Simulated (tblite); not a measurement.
# Run report: CH7ClGe2S, dissociation calculation

The run: dissociation calculation of CH7ClGe2S, SMILES [Cl][GeH2][CH2][S][GeH3]. Method and program: GFN1-xTB, R-SCC (tblite 0.8.0).

The geometry comes from this level: GFN2-xTB.

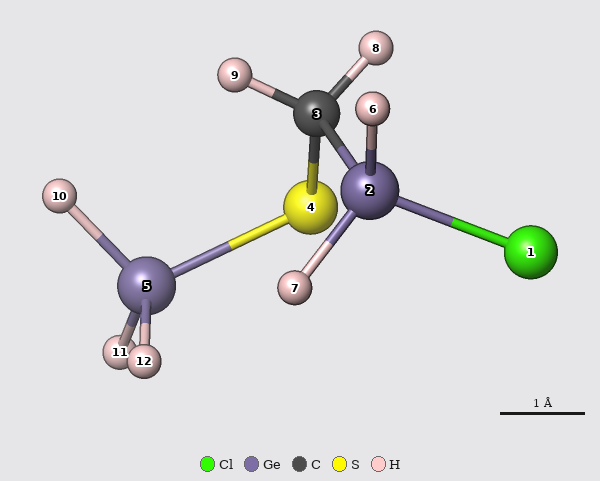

**Figure 1.** The input geometry (ball-and-stick view, seen at a tilt; atoms are numbered from 1 in the order of the input). Sticks mark near contacts.

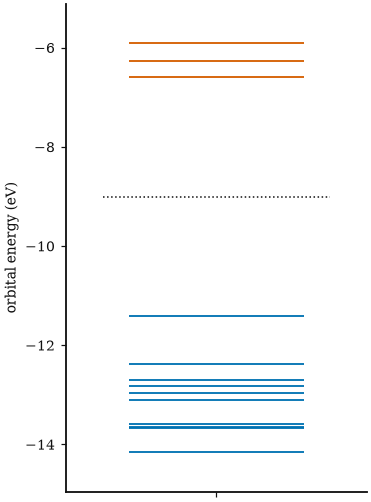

**Figure 2.** Orbital energies near the frontier; the dotted line parts filled from empty levels, and levels within 0.02 eV of each other stand side by side. Highest filled −11.42 eV, lowest empty −6.59 eV, 4.83 eV apart.

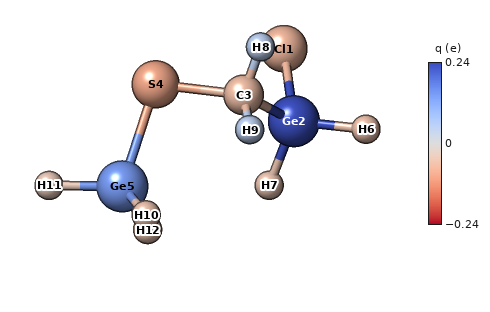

**Figure 3.** Mulliken charges, as the colour of each atom (ball-and-stick view, seen at a tilt; atoms are numbered from 1 in the order of the input). By element: Cl −0.07, Ge +0.14 to +0.23, C −0.06, S −0.09 and H −0.05 to +0.05 e.

The input that produced these results follows, with the program's output.

The input (script.py)
```python
"""GFN1-xTB bond snapping energies"""
import json
import numpy as np
from tblite.interface import Calculator
from tblite.interface import symbols_to_numbers

symbols = list(map(str, np.loadtxt("input.xyz", skiprows=2, usecols=0, dtype=str, ndmin=1)))
numbers = np.array(symbols_to_numbers(symbols))
positions = np.loadtxt("input.xyz", skiprows=2, usecols=(1, 2, 3), ndmin=2) / 0.5291772

def run(atoms, charge, uhf):
    tb = Calculator("GFN1-xTB", numbers[atoms], positions[atoms], charge=charge, uhf=uhf)
    tb.set("verbosity", 0)
    return tb.singlepoint()

result = run(list(range(len(numbers))), 0, 0)
a, b = [0, 1, 2, 3, 4, 6, 7, 8, 9, 10, 11], [5]  # atoms on either side of the bond
channels = [[0, 1, 0, 1], [1, 0, -1, 0]]  # charge and unpaired electrons of a, then of b
print(f"whole molecule: E = {result.get('energy'):.8f} Eh")
print("fragment a:", " ".join(symbols[i] for i in a), "  fragment b:", " ".join(symbols[i] for i in b))
de = []
for qa, na, qb, nb in channels:
    ea, eb = run(a, qa, na).get("energy"), run(b, qb, nb).get("energy")
    de.append(float(ea + eb - result.get("energy")))
    print(f"a({qa:+d}, {na}) + b({qb:+d}, {nb}): E(a) = {ea:.6f}, E(b) = {eb:.6f} Eh, snapping energy {de[-1] * 2625.4996:.3f} kJ/mol")
out = {k: np.asarray(result.get(k)).tolist() for k in ("energy", "gradient", "charges", "dipole", "orbital-energies", "orbital-occupations")}
out.update(symbols=symbols, positions=(positions * 0.529177210903).tolist(), snap=de)
json.dump(out, open("results.json", "w"))
```

File input.xyz
```
12

Cl    -3.089400     0.809200     0.945260
Ge    -1.036140     1.118810     1.124080
C     -0.109670    -0.638370     1.051090
S     -0.406370    -1.534790    -0.522320
Ge     1.109740    -0.593930    -1.797510
H     -0.749500     1.807340     2.443750
H     -0.594790     2.032720     0.002940
H     -0.504910    -1.292490     1.828800
H      0.963880    -0.540910     1.203730
H      2.447850    -0.654350    -1.109720
H      1.152120    -1.366670    -3.075160
H      0.817190     0.853450    -2.094930
```

Launched with:
```bash
python script.py
```

The program's output
```
whole molecule: E = -17.25221942 Eh
fragment a: Cl Ge C S Ge H H H H H H   fragment b: H
a(+0, 1) + b(+0, 1): E(a) = -16.660188, E(b) = -0.401429 Eh, snapping energy 500.425 kJ/mol
a(+1, 0) + b(-1, 0): E(a) = -16.214365, E(b) = -0.567809 Eh, snapping energy 1234.104 kJ/mol
```

Results in brief

- outcome: converged
- total energy: −17.252219 hartree
- basis functions: 54
- largest force: 1.191 eV/Å
- HOMO: −11.42 eV
- LUMO: −6.59 eV
- dipole moment: 2.36 D
- hardware: 1 thread of Intel Xeon @ 2.50GHz (Skylake/Cascade Lake), 189 GiB of memory available, shared host
- peak memory: 0.069 GiB

The tblite run behind this (12 atoms in its input) took 0.5 s (wall time) on one thread of Intel Xeon at 2.5 GHz (Skylake/Cascade Lake). The machine was shared with other jobs, which can slow a run.
